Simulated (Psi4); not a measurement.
# HSE06/cc-pVDZ run of B2H4F2 (SMILES [BH2-]1[F+][BH2-][F+]1)

What is the vertical singlet–triplet gap of B2H4F2 at HSE06/cc-pVDZ? 

The calculation is run with Psi4 1.11.

2 further runs of the same task are left out: 2 set aside as unsound or not needed. Runs told in other sessions of the task aren't counted.

## Step 1: The molecule

The species is B2H4F2 (8 atoms), meant as a singlet with charge 0. SMILES: `[BH2-]1[F+][BH2-][F+]1`. The shape is that of a PBE0-D4/def2-TZVP optimisation.

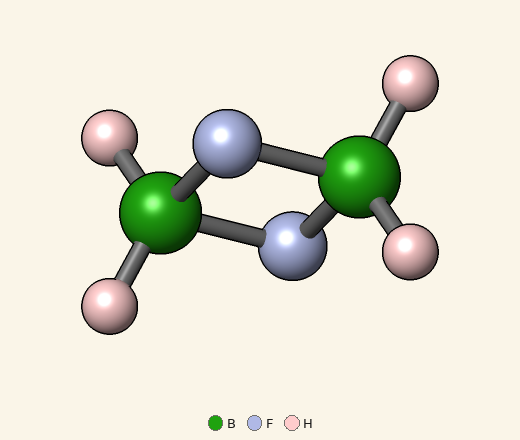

The structure, seen from a chosen angle (boron green, fluorine light blue, hydrogen pink).

## Step 2: Energy and forces at HSE06/cc-pVDZ

Input file run.py:

```python
import psi4

psi4.set_memory(2200000000)
psi4.set_num_threads(1)
psi4.set_output_file('output.dat', False)

mol = psi4.geometry("""
B
F 1 1.53803
B 2 1.537555 1 91.90819
F 1 1.537654 2 88.09232 3 -0.02888
H 1 1.190116 4 110.01073 3 110.64568
H 1 1.190079 5 123.15035 4 -132.28927
H 3 1.190167 2 110.01955 1 110.63942
H 3 1.190062 7 123.14405 2 -132.31119
units angstrom
symmetry c1
""")

psi4.set_options({
    'basis': 'cc-pVDZ',
    'puream': True,
    'e_convergence': 1e-09,
    'd_convergence': 1e-08,
    'scf_type': 'pk',
    'dft_radial_points': 99,
    'dft_spherical_points': 590,
})

e, wfn = psi4.gradient('hse06', molecule=mol, return_wfn=True)
print('gradient / Eh bohr^-1')
print(e.np.round(6))
print(f'energy = {wfn.energy():.10f} Eh')
```

Run with:

```bash
$ python run.py
```

output.dat:

```text
[...]
  Running in c1 symmetry.
[...]
  Nuclear repulsion =  118.500659089444284
[...]
  Multiplicity = 1
[...]
  Nalpha       = 16
  Nbeta        = 16
[...]
    Number of basis functions: 76
[...]
   @RKS iter   1:  -251.55868420214483   -5.24308e-01   3.57007e-03 DIIS/ADIIS
[...]
   @RKS iter  10:  -251.60429977320382    5.96856e-12   7.52214e-10 DIIS
[...]
    Orbital Energies [Eh]
    ---------------------
    Doubly Occupied:
       1A    -24.834255     2A    -24.834218     3A     -6.857311
       4A     -6.857265     5A     -1.310377     6A     -1.253226
       7A     -0.637757     8A     -0.623776     9A     -0.567616
      10A     -0.544026    11A     -0.473877    12A     -0.472048
      13A     -0.456157    14A     -0.401170    15A     -0.358179
      16A     -0.318110
[...]
  @RKS Final Energy:  -251.60429977320382
   => Energetics <=
    Nuclear Repulsion Energy =            118.5006590894442837
    One-Electron Energy =                -581.6947024412760356
    Two-Electron Energy =                 235.0871218425973268
    DFT Exchange-Correlation Energy =     -23.4973782639693987
    Empirical Dispersion Energy =           0.0000000000000000
    VV10 Nonlocal Energy =                  0.0000000000000000
    Total Energy =                       -251.6042997732038202
[...]
 Multipole Moments:
 ------------------------------------------------------------------------------------
     Multipole            Electronic (a.u.)      Nuclear  (a.u.)        Total (a.u.)
 ------------------------------------------------------------------------------------
 L = 1.  Multiply by 2.5417464519 to convert [e a0] to [Debye]
 Dipole X            :          0.0011959           -0.0012797           -0.0000839
 Dipole Y            :          0.0005446           -0.0002850            0.0002596
 Dipole Z            :          0.0002043           -0.0001841            0.0000202
 Magnitude           :                                                    0.0002736
[...]
  -Total Gradient:
     Atom            X                  Y                   Z
    ------   -----------------  -----------------  -----------------
       1       -0.000024574247    -0.007426473354     0.007673541901
       2        0.000008559456    -0.007484670307    -0.007186701473
       3       -0.000057185088     0.007486784429    -0.007655171906
       4        0.000000721569     0.007457507398     0.007182454335
       5       -0.005145737227    -0.001672169874     0.001714945272
       6        0.005166530680    -0.001670915327     0.001719035721
       7       -0.005126638803     0.001648095014    -0.001719402832
       8        0.005177641025     0.001661854081    -0.001728688058
[...]
```

The script printed:

```text
gradient / Eh bohr^-1
[[-2.500e-05 -7.426e-03  7.674e-03]
 [ 9.000e-06 -7.485e-03 -7.187e-03]
 [-5.700e-05  7.487e-03 -7.655e-03]
 [ 1.000e-06  7.458e-03  7.182e-03]
 [-5.146e-03 -1.672e-03  1.715e-03]
 [ 5.167e-03 -1.671e-03  1.719e-03]
 [-5.127e-03  1.648e-03 -1.719e-03]
 [ 5.178e-03  1.662e-03 -1.729e-03]]
energy = -251.6042997732 Eh
```

It took 33 s on 1 thread of Intel Xeon 6975P-C (Granite Rapids), shared host; peak memory 1.3 GiB.

## Step 3: The triplet, same level

Input file job.dat:

```
memory 2200 mb

molecule {
  0 3
  B     -0.92218635     1.79013756    -0.55520154
  F      1.20432246     1.01289320     1.26725034
  B      0.92218635    -1.78994859     0.55539051
  F     -1.20337760    -1.01270423    -1.26819520
  H     -0.06803014     2.94287049    -2.28713553
  H     -2.72158356     2.47251766     0.60849181
  H      2.72158356    -2.47384047    -0.60773592
  H      0.06689630    -2.94192563     2.28713553
  units bohr
  symmetry c1
  no_reorient
  no_com
}

set {
  basis cc-pVDZ
  reference uks
  puream true
  e_convergence 1e-09
  d_convergence 1e-08
  scf_type pk
  dft_radial_points 99
  dft_spherical_points 590
  maxiter 100
}

e, wfn = gradient('hse06', return_wfn=True)
oeprop(wfn, 'LOWDIN_CHARGES', 'DIPOLE', 'MULLIKEN_CHARGES')
print_variables()
```

Run with:

```bash
$ psi4 -i job.dat -o job.out -n 1
```

job.out:

```text
[...]
  Running in c1 symmetry.
[...]
  Nuclear repulsion =  118.500675984207220
[...]
  Multiplicity = 3
[...]
  Nalpha       = 17
  Nbeta        = 15
[...]
    Number of basis functions: 76
[...]
   @UKS iter   1:  -251.27520929846474   -2.40832e-01   3.66965e-03 ADIIS/DIIS
[...]
   @UKS iter  12:  -251.33558059397319   -1.24771e-11   5.25901e-09 DIIS
[...]
   @S^2 Observed:                2.003642651E+00
[...]
    Orbital Energies [Eh]
    ---------------------
    Alpha Occupied:
       1A    -24.863737     2A    -24.863719     3A     -6.855941
       4A     -6.855871     5A     -1.331629     6A     -1.275910
       7A     -0.656638     8A     -0.641373     9A     -0.583672
      10A     -0.573821    11A     -0.504796    12A     -0.492914
      13A     -0.490304    14A     -0.430802    15A     -0.398830
      16A     -0.359123    17A     -0.061781
    Alpha Virtual:
      18A      0.041185    19A      0.050005    20A      0.103628
      21A      0.122993    22A      0.137129    23A      0.169616
      24A      0.181054    25A      0.210355    26A      0.285617
[...]
  @UKS Final Energy:  -251.33558059397319
   => Energetics <=
    Nuclear Repulsion Energy =            118.5006759842072199
    One-Electron Energy =                -581.0607644301010168
    Two-Electron Energy =                 234.6302396905701073
    DFT Exchange-Correlation Energy =     -23.4057318386494835
    Empirical Dispersion Energy =           0.0000000000000000
    VV10 Nonlocal Energy =                  0.0000000000000000
    Total Energy =                       -251.3355805939731908
  UHF NO Occupations:
  HONO-2 :   15  A 1.9992490
  HONO-1 :   16  A 1.0000000
[...]
  -Total Gradient:
     Atom            X                  Y                   Z
    ------   -----------------  -----------------  -----------------
       1        0.011446563503    -0.022165983253     0.006964095858
       2        0.002281315544     0.001974326836     0.002385998542
       3       -0.011518424032     0.022143027934    -0.006877494817
       4       -0.002270894948    -0.001959168051    -0.002424338223
       5       -0.001160994004    -0.014362172013     0.012566988562
       6        0.014532008283    -0.011588239410    -0.004551569344
       7       -0.014493959794     0.011585954625     0.004525370634
       8        0.001183976264     0.014372172878    -0.012588603518
[...]
 Multipole Moments:
 ------------------------------------------------------------------------------------
     Multipole            Electronic (a.u.)      Nuclear  (a.u.)        Total (a.u.)
 ------------------------------------------------------------------------------------
 L = 1.  Multiply by 2.5417464519 to convert [e a0] to [Debye]
 Dipole X            :         -0.0073532            0.0073699            0.0000167
 Dipole Y            :         -0.0025130            0.0022676           -0.0002454
 Dipole Z            :          0.0068931           -0.0068030            0.0000901
 Magnitude           :                                                    0.0002619
[...]
  Mulliken Charges: (a.u.)
   Center  Symbol    Alpha    Beta     Spin     Total
       1     B     2.85333  2.22042  0.63291 -0.07375
       2     F     4.56684  4.47917  0.08767 -0.04601
       3     B     2.85320  2.22049  0.63271 -0.07369
       4     F     4.56689  4.47916  0.08773 -0.04605
       5     H     0.53992  0.40021  0.13971  0.05987
       6     H     0.53994  0.40018  0.13975  0.05988
       7     H     0.53994  0.40018  0.13976  0.05989
       8     H     0.53994  0.40019  0.13975  0.05987
   Total alpha = 17.00000, Total beta = 15.00000, Total charge =  0.00000
[...]
```

Run time: 42 s. Hardware: 1 thread of Intel Xeon 6975P-C (Granite Rapids), shared host; peak memory 1.3 GiB.

## Step 4: Outcome

Level: HSE06/cc-pVDZ.

| quantity | value |
| --- | --- |
| singlet: total energy | -251.60430 Eh |
| singlet: dipole moment | 0.00 D |
| singlet: HOMO energy | -8.66 eV |
| singlet: LUMO energy | -0.06 eV |
| singlet: HOMO–LUMO gap | 8.60 eV |
| singlet: largest force on an atom | 0.551 eV/Å |
| triplet: total energy | -251.33558 Eh |
| triplet: dipole moment | 0.00 D |
| triplet: HOMO energy (highest over α and β) | -1.68 eV |
| triplet: ⟨S²⟩ | 2.004 |
| triplet: largest force on an atom | 1.332 eV/Å |
| vertical energy of the triplet above the singlet | 7.312 eV |

In words: At this shape the triplet lies 7.31 eV (169 kcal/mol) above the singlet. The largest force (singlet) is 0.55 eV/Å: the shape isn't a stationary point for this species at this level.
